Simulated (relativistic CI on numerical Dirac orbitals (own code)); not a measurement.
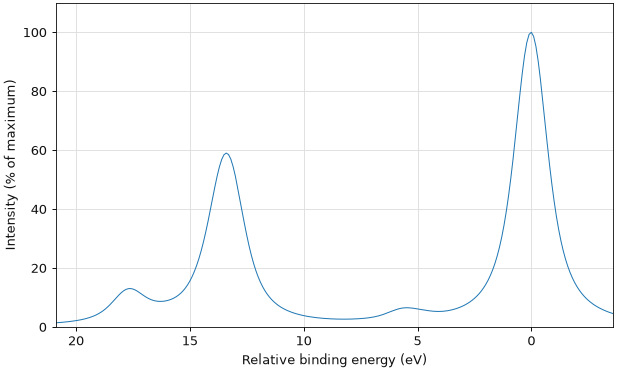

3s photoemission of nominal Fe³⁺ (d⁵) with Δ = 6, U_dd = 5.3, U_pd = 5.9, 10Dq = 1.55 (ligand 1.2), V(eg) = 1.3, V(t2g) = −0.7 eV, final-state hopping scaled by 1. Charge-transfer multiplet model of a cubic metal–ligand cluster, up to 3 ligand holes (L), atomic integrals computed for Dirac–Coulomb–Breit ions and scaled by 0.9, 20 K, Voigt broadening (Lorentzian 1.4 eV, Gaussian 0.8 eV). Energies are counted from the highest peak in the lower part of the range.

**What does the figure show?**

The main maxima lie at 0.0 eV (100), 13.4 eV (59) and 17.6 eV (13), heights in % of the largest. The ground state is 94 % d⁵ and 6 % d⁶L, with 5.06 d electrons and S = 2.50.

Caveat: exchange splitting of an s hole is too large without intra-shell correlation.
